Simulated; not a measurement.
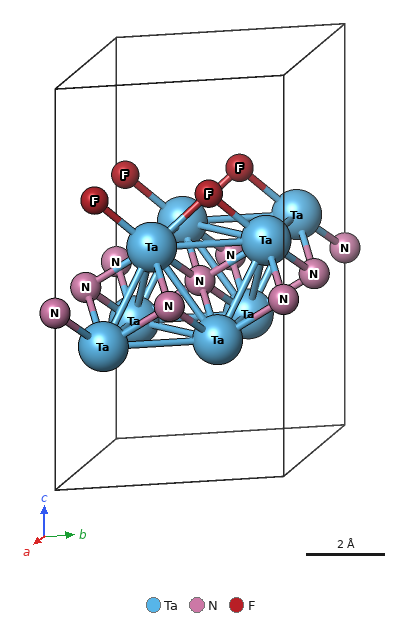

Fig. 1: The structure as given in the input (ball-and-stick view of the 2 × 2 repeat of the cell, with the vacuum cut short, seen slightly off an axis). An atom can appear more than once, as a periodic image.

**Ta2NF: geometry relaxation (part 1 of 2)**

Ta2NF (slab, 4 atoms in the cell), computed with DFT PBE+D3(BJ), scalar-relativistic, plane waves, PAW, PAW set soft_1, spin-polarised.

The input holds or restrains some coordinates. Forces given for the steps count only the free coordinates.

### The input
```yaml
crystal:
  lattice:
    - [3.0708587544, 0.0, 0.0]
    - [-1.5354293772, 2.6594416927, 0.0]
    - [0.0, 0.0, 17.8570196416]
  atoms:
    - { symbol: Ta, position: [0.3333333333, 0.6666666667, 0.3559955563] }
    - { symbol: Ta, position: [0.6666666667, 0.3333333333, 0.2240015456] }
    - { symbol: "N", position: [0.0, 0.0, 0.289998551] }
    - { symbol: F, position: [0.3333333333, 1.1666666667, 0.4308258702], spin: 1.0 }
basis:
  ecutwfc: 420
kpoints:
  mp_grid: { grid: [9, 9, 1] }
hamiltonian:
  xc: pbe
  pseudopotentials: { kind: paw, paw: { folder: soft_1 } }
  dispersion: d3bj
scf:
  occupations: { method: gaussian, width: 0.1 }
output:
  forces: true
  eigenvalues: true
  populations: true
magnetization:
  spin_polarized: true
relax:
  adjacent_minimum: "off"
  f_tol: 0.025
  max_steps: 16
  constraints: [{ sites: [0, 1, 2] }, { sites: [3], fix: xy }]
efield:
  axis: 3
  dipole_correction: true
  ramp_width: 0.04
```

Run on 1 thread of Arm Neoverse N1, 24 GiB of memory available, shared host.

Launch command:
```bash
dft run input.yaml --threads 1 --pin off --max-ram 3072MiB --backend cpu --events-out ev --progress --plain --runs-dir out
```

### Log
```
Engine: dft, aarch64-unknown-linux-gnu
Pseudopotentials: kind: paw
Pseudopotential: Ta, paw, valence charge 13, recommended cutoff 420 eV (normal), [file]
Pseudopotential: N, paw, valence charge 5, recommended cutoff 420 eV (normal), [file]
Pseudopotential: F, paw, valence charge 7, recommended cutoff 420 eV (normal), [file]
Functional definition: PBE
  parameter kappa = 0.804
  parameter beta = 0.06672455060314922
  exchange = pbe_x(kappa = kappa, mu = beta*pi^2/3)
  correlation = pbe_c(beta = beta)
Crystal: 4 atoms, lattice volume = 145.834 Å³
Basis set: ecut = 420 eV, 2831 PW (Γ), exchange–correlation on 48×48×240 points (8 copies of the dense FFT grid, shifted against one another)
Bands: 24, of which v1, the nominal top of the filled ones, is band 19 counted from 1 (18 counted from 0)
Symmetry: 2 space group operations
k-points: 25 of 81 (time reversal used)
Non-local potential: Ta, projectors of the file, l = 0: 3, l = 1: 2, l = 2: 2, l = 3: 1
Non-local potential: N, projectors of the file, l = 0: 2, l = 1: 2, l = 2: 1
Non-local potential: F, projectors of the file, l = 0: 2, l = 1: 2, l = 2: 1
PAW form: soft (Blöchl's): semilocal exchange-correlation on the pseudo side does not see the compensation charge
PAW one-centre angular grid: Ta, 590 points (default); XC on 64 Gauss nodes
PAW one-centre angular grid: N, 110 points (default); XC on 64 Gauss nodes
PAW one-centre angular grid: F, 110 points (default); XC on 64 Gauss nodes
Initial density: superposition of atomic densities (neutral atoms: chi_scale 0, normalization atom)
Starting moments: Σ|m| = 1 μB on 1 of 4 sites
Initial wavefunctions: pseudopotential atomic-orbital guess
Functional: x = pbe(κ = 0.804, μ = 0.2195149727645171), c = pbe(β = 0.06672455060314922)
SCF iter   1: F=—  HF=-21061.287132 eV  |F-HF|=—  |Δ(HF+E_count)|=         —  Δρ=4.82e-2 (↑3.97e-2 ↓4.82e-2)  dr2=1.63e1  dr2_m=9.05e-1  M=0.105 μB ∫|m|=0.213 μB  β_m=0.33  ethr=3.10e-3  p=0.000 e·Å  D=1.45e-6 V/Å  ΔV_dip=-0.00 eV  dr2_dipole=9.61e-1  V_vac-E_F(+/−)=6.18/6.18 eV  ⟨swp⟩=7.9  Hψ=6681  notcnv=0
Mixer restart at iter 1: flushing history
efield: sawtooth ramp at fractional position 0.8074 (placed from the atoms, in the widest stretch of the axis that holds none; the zero of the levels goes with the place), width 0.0400; the density the first Hamiltonian is built on has a dipole p = 0.000 e·Å; the dipole correction subtracts the counter field D = 1.45e-6 V/Å, which shifts the + side's vacuum level by -0.00 eV against the − side's; the planar-averaged density in the ramp window peaks in size at 1.1e-6 e/Å³
preconditioner: auto → LDOS  [metal: Δε(μ)=0.040 eV  Ē_g=9.470 eV  σ=0.100 eV  W_gap=0.22  n_scr=12 (ndim 8)  ℏωp=13.8 eV  f_vac=0.599  D(μ)=2.32/eV (n_scr^D=8)]
spin=Collinear: LDOS preconditioning applied to the charge; magnetization (m = ρ↑ − ρ↓) channel mixes plain (no charge-response kernel on spin).
SCF iter   2: F=—  HF=-21060.767388 eV  |F-HF|=—  |Δ(HF+E_count)|=   5.20e-1  Δρ=3.21e-2 (↑3.15e-2 ↓3.21e-2)  dr2=7.78e0  dr2_m=4.82e-1  M=0.066 μB ∫|m|=0.160 μB  β_m=0.58  ethr=3.10e-3  p=0.033 e·Å  D=4.09e-2 V/Å  ΔV_dip=-0.73 eV  dr2_dipole=3.27e-1  V_vac-E_F(+/−)=5.08/5.81 eV  ⟨swp⟩=2.1  Hψ=2301  notcnv=0  defer=34
density mixer auto → msr1: a metal under ldos (density of states about μ 1.26 of a free-electron gas's, 12 screened modes)
SCF iter   3: F=—  HF=-21060.073788 eV  |F-HF|=—  |Δ(HF+E_count)|=   6.94e-1  Δρ=6.54e-3 (↑6.54e-3 ↓6.48e-3)  dr2=2.67e-1  dr2_m=1.19e-2  M=0.003 μB ∫|m|=0.047 μB  β_m=0.64  ethr=3.10e-3  p=0.060 e·Å  D=7.49e-2 V/Å  ΔV_dip=-1.34 eV  dr2_dipole=3.68e-3  V_vac-E_F(+/−)=3.66/5.00 eV  ⟨swp⟩=4.2  Hψ=3003  notcnv=0  defer=34
SCF iter   4: F=—  HF=-21060.065230 eV  |F-HF|=—  |Δ(HF+E_count)|=         —  Δρ=2.04e-3 (↑2.04e-3 ↓1.66e-3)  dr2=4.29e-2  dr2_m=3.92e-4  M=-0.001 μB ∫|m|=0.018 μB  β_m=0.64  ethr=7.03e-4  p=0.059 e·Å  D=7.35e-2 V/Å  ΔV_dip=-1.31 eV  dr2_dipole=1.18e-2  V_vac-E_F(+/−)=3.41/4.72 eV  ⟨swp⟩=2.4  Hψ=2082  notcnv=0  defer=34
SCF iter   5: F=—  HF=-21060.070934 eV  |F-HF|=—  |Δ(HF+E_count)|=   5.70e-3  Δρ=7.22e-4 (↑5.79e-4 ↓7.22e-4)  dr2=5.26e-3  dr2_m=6.21e-5  M=-0.001 μB ∫|m|=0.008 μB  β_m=0.62  ethr=1.13e-4  p=0.064 e·Å  D=7.93e-2 V/Å  ΔV_dip=-1.42 eV  dr2_dipole=1.18e-3  V_vac-E_F(+/−)=3.38/4.79 eV  ⟨swp⟩=2.3  Hψ=1629  notcnv=0  defer=34
SCF iter   6: F=—  HF=-21060.071609 eV  |F-HF|=—  |Δ(HF+E_count)|=   6.75e-4  Δρ=3.17e-4 (↑2.85e-4 ↓3.17e-4)  dr2=1.37e-4  dr2_m=2.48e-5  M=-0.001 μB ∫|m|=0.005 μB  β_m=0.78  ethr=1.39e-5  p=0.063 e·Å  D=7.82e-2 V/Å  ΔV_dip=-1.40 eV  dr2_dipole=6.29e-6  V_vac-E_F(+/−)=3.37/4.77 eV  ⟨swp⟩=2.4  Hψ=1504  notcnv=0  defer=34
SCF iter   7: F=—  HF=-21060.072144 eV  |F-HF|=—  |Δ(HF+E_count)|=   5.35e-4  Δρ=6.11e-5 (↑5.22e-5 ↓6.11e-5)  dr2=1.18e-5  dr2_m=2.06e-6  M=-0.000 μB ∫|m|=0.002 μB  β_m=0.78  ethr=3.60e-7  p=0.063 e·Å  D=7.86e-2 V/Å  ΔV_dip=-1.40 eV  dr2_dipole=1.25e-6  V_vac-E_F(+/−)=3.37/4.77 eV  ⟨swp⟩=3.4  Hψ=2562  notcnv=0  defer=34
SCF iter   8: F=—  HF=-21060.072159 eV  |F-HF|=—  |Δ(HF+E_count)|=   1.50e-5  Δρ=1.76e-5 (↑1.76e-5 ↓1.26e-5)  dr2=7.14e-7  dr2_m=1.95e-7  M=-0.000 μB ∫|m|=0.001 μB  β_m=0.81  ethr=3.10e-8  p=0.063 e·Å  D=7.85e-2 V/Å  ΔV_dip=-1.40 eV  dr2_dipole=3.47e-8  V_vac-E_F(+/−)=3.37/4.77 eV  ⟨swp⟩=2.7  Hψ=2216  notcnv=0  defer=34
SCF iter   9: F=—  HF=-21060.072160 eV  |F-HF|=—  |Δ(HF+E_count)|=   5.98e-7  Δρ=4.11e-6 (↑4.11e-6 ↓3.88e-6)  dr2=4.78e-8  dr2_m=1.55e-8  M=-0.000 μB ∫|m|=0.000 μB  β_m=0.87  ethr=1.88e-9  p=0.063 e·Å  D=7.85e-2 V/Å  ΔV_dip=-1.40 eV  dr2_dipole=3.60e-9  V_vac-E_F(+/−)=3.37/4.77 eV  ⟨swp⟩=2.9  Hψ=2291  notcnv=0  defer=34
SCF iter  10: F=-21060.072160 eV  HF=-21060.072160 eV  |F-HF|=1.30e-9  |Δ(HF+E_count)|=   8.58e-8  Δρ=1.73e-6 (↑1.64e-6 ↓1.73e-6)  dr2=9.49e-9  dr2_m=2.77e-9  M=-0.000 μB ∫|m|=0.000 μB  ethr=1.26e-10  p=0.063 e·Å  D=7.85e-2 V/Å  ΔV_dip=-1.40 eV  dr2_dipole=7.11e-10  V_vac-E_F(+/−)=3.37/4.77 eV  ⟨swp⟩=7.9  Hψ=5626  notcnv=0
WARN: the starting moments were not kept: the SCF closed with an absolute magnetisation of 1.4e-4 μB, where they sum to 1 μB in size (1 site). That is at most 0.1 of that sum. Measured as dr2_m measures the in/out step, that magnetisation stands 1.9e-9 eV from none, at or under the dr2_threshold of 1.6e-5 eV: it is no larger than a step whose dr2_m would equal this threshold. The system may hold no moment; this SCF shows only that its start led to no more than that. To try another start: raise the starting moments (crystal.atoms[].spin, magnetization.per_species, magnetization.initial_magnetization, or on a non-collinear deck that types none of these the spinor_matrix: blocks that start its atoms; where the total moment is fixed, keep their sum and leave initial_magnetization as it is; typed ones take the place of any that the run laid by itself, positive ones on a crystal's lanthanoids without a Hubbard term where scf.initial_density.shell_occupations: [] is typed) or, if the notice of its spin-set hold's release reads "site moments contracting" or "site moments show no strong build", lengthen the hold (scf.mixing.spin_hold: { on: { confirm: 4 } }). Each may lead to a state that holds a moment. A second SCF, from the converged charge density, with the starting moments and any scf.initial_density.shell_occupations laid on it anew, would have followed, and was not run: the deck does not ask for one (magnetization.retry_lost_moments is false, the default). To let it run, set magnetization.retry_lost_moments: true and run the deck again, where that key's refused combinations let it; where memory then withholds it, that run's warning says so.
SCF 1 converged in 10 iterations: F = -21060.072160 eV  dr2 = 9.49e-9
  greatest PAW one-centre occupation: 0.999 electrons in one spin orbital (limit 2), on the Ta atom at site 1 (counted from 0), in its partial waves of l = 0
relax step   1: F+E_penalty+E_count = -21060.07215972 eV  Δ(F+E_penalty+E_count) = +0.000e0 eV  max|allowed force component| = 3.338e0 eV/Å  Δτ_max = 0.0000 Å  (10 SCF iters, dr2 threshold 1.56e-5 eV, accepted)
Initial density: handed on by an earlier stage of this run
Starting moments: Σ|m| = 1 μB on 1 of 4 sites; this step starts from the density that it was given
Initial wavefunctions: those handed on with the density
iter 1 solved again at ethr=1.11e-3 eV; its pass at ethr=3.10e-3 eV (dr2=4.22e-1 eV) is discarded
SCF iter   1: F=—  HF=-21060.344084 eV  |F-HF|=—  |Δ(HF+E_count)|=         —  Δρ=1.61e-2 (↑1.05e-2 ↓1.61e-2)  dr2=4.41e-1  dr2_m=2.15e-1  M=-0.006 μB ∫|m|=0.047 μB  β_m=0.30  ethr=1.11e-3  p=0.063 e·Å  D=7.85e-2 V/Å  ΔV_dip=-1.40 eV  dr2_dipole=1.61e-1  V_vac-E_F(+/−)=3.49/4.89 eV  ⟨swp⟩=1.6  Hψ=5003  notcnv=0  defer=31
efield: sawtooth ramp at fractional position 0.8074 (handed on by an earlier solve), width 0.0400; the density the first Hamiltonian is built on has a dipole p = 0.063 e·Å; the dipole correction subtracts the counter field D = 7.85e-2 V/Å, which shifts the + side's vacuum level by -1.40 eV against the − side's; the planar-averaged density in the ramp window peaks in size at 2.6e-6 e/Å³
preconditioner: auto → LDOS  [metal: Δε(μ)=0.037 eV  Ē_g=8.729 eV  σ=0.100 eV  W_gap=0.21  n_scr=12 (ndim 8)  ℏωp=13.8 eV  f_vac=0.603  D(μ)=1.18/eV (n_scr^D=6)]
spin=Collinear: LDOS preconditioning applied to the charge; magnetization (m = ρ↑ − ρ↓) channel mixes plain (no charge-response kernel on spin).
SCF iter   2: F=—  HF=-21060.353983 eV  |F-HF|=—  |Δ(HF+E_count)|=   9.90e-3  Δρ=1.09e-2 (↑8.29e-3 ↓1.09e-2)  dr2=1.33e-1  dr2_m=1.15e-1  M=-0.005 μB ∫|m|=0.034 μB  β_m=0.59  ethr=1.11e-3  p=0.037 e·Å  D=4.62e-2 V/Å  ΔV_dip=-0.83 eV  dr2_dipole=4.24e-2  V_vac-E_F(+/−)=3.97/4.80 eV  ⟨swp⟩=2.0  Hψ=1614  notcnv=0  defer=31
density mixer auto → msr1: a metal under ldos (density of states about μ 1.23 of a free-electron gas's, 12 screened modes)
SCF iter   3: F=—  HF=-21060.393581 eV  |F-HF|=—  |Δ(HF+E_count)|=   3.96e-2  Δρ=2.05e-3 (↑2.05e-3 ↓1.61e-3)  dr2=4.50e-3  dr2_m=4.14e-3  M=-0.002 μB ∫|m|=0.008 μB  β_m=0.69  ethr=3.50e-4  p=0.006 e·Å  D=7.69e-3 V/Å  ΔV_dip=-0.14 eV  dr2_dipole=1.99e-3  V_vac-E_F(+/−)=4.65/4.79 eV  ⟨swp⟩=2.0  Hψ=2172  notcnv=0  defer=32
SCF iter   4: F=—  HF=-21060.396726 eV  |F-HF|=—  |Δ(HF+E_count)|=   3.15e-3  Δρ=3.53e-4 (↑2.68e-4 ↓3.53e-4)  dr2=6.59e-4  dr2_m=9.03e-6  M=-0.001 μB ∫|m|=0.002 μB  β_m=0.67  ethr=1.19e-5  p=-0.002 e·Å  D=-2.71e-3 V/Å  ΔV_dip=0.05 eV  dr2_dipole=2.78e-5  V_vac-E_F(+/−)=4.80/4.75 eV  ⟨swp⟩=2.2  Hψ=1940  notcnv=0  defer=32
SCF iter   5: F=—  HF=-21060.396816 eV  |F-HF|=—  |Δ(HF+E_count)|=   8.97e-5  Δρ=1.18e-4 (↑1.14e-4 ↓1.18e-4)  dr2=5.01e-5  dr2_m=1.65e-6  M=-0.001 μB ∫|m|=0.001 μB  β_m=0.84  ethr=1.73e-6  p=-0.003 e·Å  D=-3.24e-3 V/Å  ΔV_dip=0.06 eV  dr2_dipole=3.19e-11  V_vac-E_F(+/−)=4.82/4.76 eV  ⟨swp⟩=2.1  Hψ=1638  notcnv=0  defer=32
SCF iter   6: F=—  HF=-21060.396928 eV  |F-HF|=—  |Δ(HF+E_count)|=   1.12e-4  Δρ=2.50e-5 (↑2.50e-5 ↓2.08e-5)  dr2=3.14e-6  dr2_m=4.18e-8  M=-0.000 μB ∫|m|=0.000 μB  β_m=0.84  ethr=1.32e-7  p=-0.003 e·Å  D=-3.79e-3 V/Å  ΔV_dip=0.07 eV  dr2_dipole=2.52e-7  V_vac-E_F(+/−)=4.83/4.76 eV  ⟨swp⟩=10.3  Hψ=6451  notcnv=0
SCF iter   7: F=-21060.396930 eV  HF=-21060.396930 eV  |F-HF|=1.82e-7  |Δ(HF+E_count)|=   1.49e-6  Δρ=8.08e-6 (↑6.05e-6 ↓8.08e-6)  dr2=2.65e-7  dr2_m=7.91e-9  M=-0.000 μB ∫|m|=0.000 μB  ethr=8.26e-9  p=-0.003 e·Å  D=-3.87e-3 V/Å  ΔV_dip=0.07 eV  dr2_dipole=2.33e-10  V_vac-E_F(+/−)=4.83/4.77 eV  ⟨swp⟩=1.9  Hψ=3517  notcnv=0
the starting moments were not kept: the SCF closed with an absolute magnetisation of 2.2e-4 μB, where they sum to 1 μB in size (1 site). That is at most 0.1 of that sum. Measured as dr2_m measures the in/out step, that magnetisation stands 4.7e-9 eV from none, at or under the dr2_threshold of 1.0e-4 eV: it is no larger than a step whose dr2_m would equal this threshold.
SCF 2 converged in 7 iterations: F = -21060.396930 eV  dr2 = 2.65e-7
relax step   2: F+E_penalty+E_count = -21060.39692979 eV  Δ(F+E_penalty+E_count) = -3.248e-1 eV  max|allowed force component| = 3.042e-1 eV/Å  Δτ_max = 0.1872 Å  (7 SCF iters, dr2 threshold 1.00e-4 eV, accepted)
```

Time and hardware: the PBE+D3(BJ) relaxation behind this (4 atoms in its input) needed 2.2 min of wall time on one thread of Arm Neoverse N1. The machine was shared, so the time is rough. The program was a development build.
